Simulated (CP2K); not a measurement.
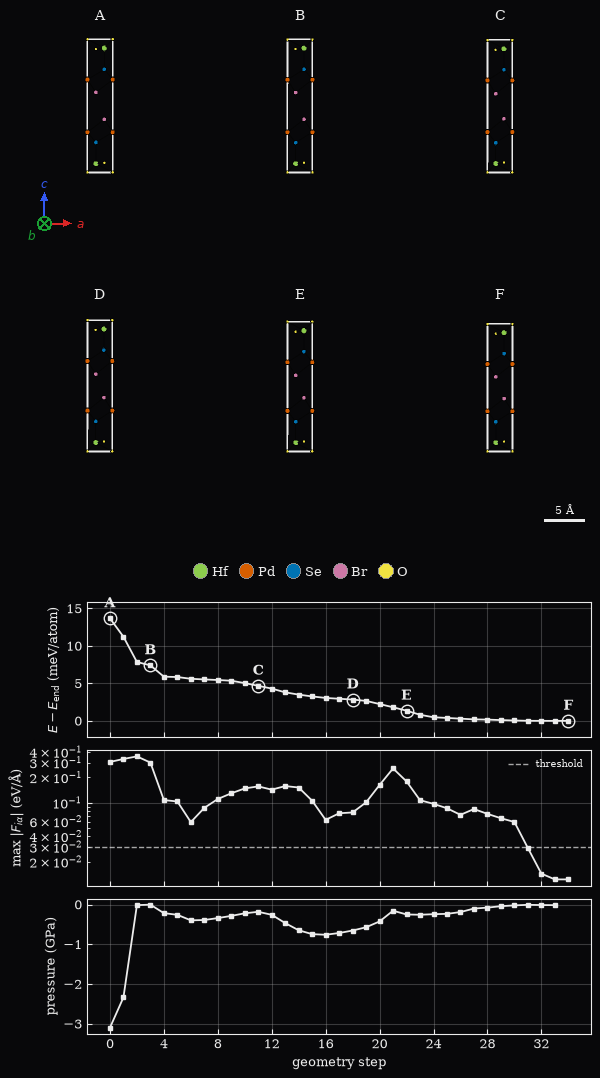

Frames of a relaxation of solid Hf₂Pd₂Se₂Br₂O₃ (a generated structure, set up in P-3m1), marked on the history of the run. Style: ball-and-stick. Shown: the cell of the calculation, along the b axis.

The run lets cell and atoms move.

Computed with Kohn-Sham DFT of a periodic cell, PBE with D3(BJ), GTH-PBE with UZH-DZVP basis (CP2K). Settings: k-point mesh 6 × 6 × 2; occupations fermi-dirac; smearing width 0.05 eV; target pressure 0 GPa; optimiser BFGS; no spin polarisation.

> Describe the path.

After 34 geometry steps the energy has fallen by 13.7 meV per atom. The largest force component goes from 0.31 to 0.012 eV/Å. The largest moves relative to the cell, 0.27 Å, are those of Br atoms. Largest moves by element: Br 0.27 Å, Pd 0.19 Å, Se 0.10 Å, O 0.07 Å, Hf 0.05 Å. Cell: a = b 3.726 → 3.676 Å (−1.4 %), c 17.009 → 16.294 Å (−4.2 %), γ 120.0° → 119.9°. Volume −6.7 %. Some distances before and after: Hf–Se 2.727 → 2.669 Å, Hf–O 2.428 → 2.396 Å, Hf–O 2.155 → 2.128 Å, Br–Pd 2.697 → 2.673 Å. Within 0.06 Å the space group is P-3m1 at the start and P-3m1 at the end; at a tighter tolerance small leftover displacements or strains of the cell lower it. From step 0 to 3: Se atoms move most (0.02 Å), volume −2.9 %, energy −6.3 meV per atom. From step 3 to 11: Br atoms move most (0.10 Å), volume −1.3 %, energy −2.7 meV per atom. From step 11 to 18: Pd atoms move most (0.10 Å), volume −0.8 %, energy −1.8 meV per atom. From step 18 to 22: Br atoms move most (0.05 Å), volume −1.3 %, energy −1.5 meV per atom. From step 22 to 34: Se atoms move most (0.04 Å), volume −0.5 %, energy −1.4 meV per atom.

The PBE+D3(BJ) cell relaxation behind this (11 atoms in its input) needed 19 min (wall time) on 6 MPI ranks of Intel Xeon Platinum 8488C (Sapphire Rapids). Command: `OMP_NUM_THREADS=1 mpirun -n 6 cp2k.psmp -i hf2pd2se2br2o3_vcrelax.inp -o hf2pd2se2br2o3_vcrelax.out`. The host was shared with other jobs, which can slow a run.
